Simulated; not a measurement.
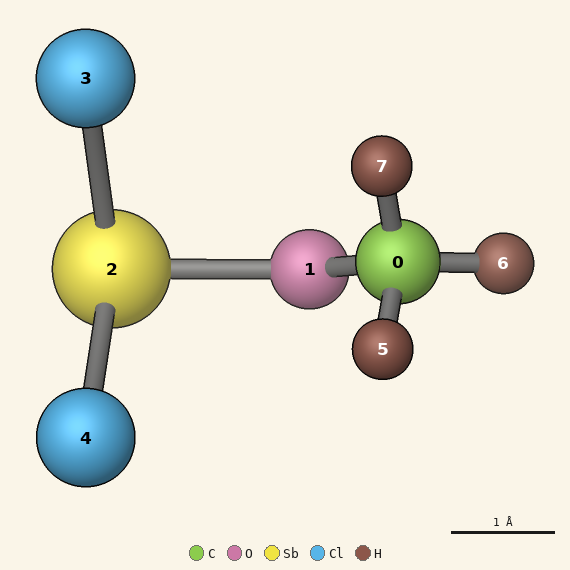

The structure as it stands in the input. Atoms are numbered from 0, in the order of the input.

The calculation was set up as follows.

```yaml
crystal:
  periodic: [false, false, false]
  atoms:
    - {symbol: C, position_ang: [-0.827990, -0.744206, -0.130617]}
    - {symbol: O, position_ang: [0.433939, -0.928491, 0.485057]}
    - {symbol: Sb, position_ang: [1.786141, 0.434818, 0.624587]}
    - {symbol: Cl, position_ang: [0.425346, 2.166495, 1.447677]}
    - {symbol: Cl, position_ang: [1.767162, 1.149319, -1.615236]}
    - {symbol: H, position_ang: [-0.720092, -0.488486, -1.188735]}
    - {symbol: H, position_ang: [-1.369427, -1.688152, -0.046540]}
    - {symbol: H, position_ang: [-1.402879, 0.041604, 0.368107]}
basis:
  gaussian: {orbitals: def2-SVP}
hamiltonian: {xc: {name: r2SCAN}, dispersion: rvv10}
md: {timestep: 1 fs, n_steps: 50, ensemble: nvt_nose_hoover, temperature: 300, initial_velocities: maxwell_boltzmann, seed: 599}
```

It was started with:

```sh
dft run in.yaml --threads 4 --pin off --events-out ev --progress --plain --max-ram 10444MiB
```

What the program printed (its end):

```
mean field -34703.90937323 eV, -1275.3451463116 hartree, gradient 1.8e-5 eV, S^2 0.000000; 1 other end points of the search recorded, 0 dependent functions left out
the calculation of the forces begins
reference -34703.90938190 eV, -1275.3451466302 hartree; 37, 37 occupied and 68, 68 virtual orbitals, 1181 factors
md step    50: t =    50.00 fs  T =    86.6 K  F+E_penalty+E_count = -34703.90937323 eV  E_kin = 0.067190 eV  conserved = -34703.85596862 eV  (31 SCF iters)
Total energy: -34703.90938190 eV, -1275.3451466302 hartree
Atom 0 at    -0.850471    -0.794371    -0.134504 Å, force     1.166238    -1.852420    -1.743078 eV/Å
Atom 1 at     0.409132    -0.979325     0.504309 Å, force     0.478902    -0.008418    -0.030843 eV/Å
Atom 2 at     1.802999     0.397604     0.643570 Å, force    -0.394239     0.610306    -0.408156 eV/Å
Atom 3 at     0.415529     2.243430     1.389578 Å, force     0.211356    -0.401472     0.044734 eV/Å
Atom 4 at     1.735095     1.246629    -1.629518 Å, force     0.095216    -0.330403     0.355925 eV/Å
Atom 5 at    -0.691116    -0.676440    -1.303012 Å, force    -0.569718    -0.147519     2.089656 eV/Å
Atom 6 at    -1.407153    -1.747019     0.117081 Å, force     0.110108     0.958325    -0.511056 eV/Å
Atom 7 at    -1.295786     0.060245     0.311985 Å, force    -1.097862     1.171601     0.202819 eV/Å
Dipole moment:     0.185894    -0.388879     0.212288 e Å
```

The calculation finished and met its thresholds.

Cost: the calculation behind this (8 atoms in its input) took 3.3 min on 4 threads of Arm Neoverse V1. The host was shared, so the time is rough. The program was a development build.
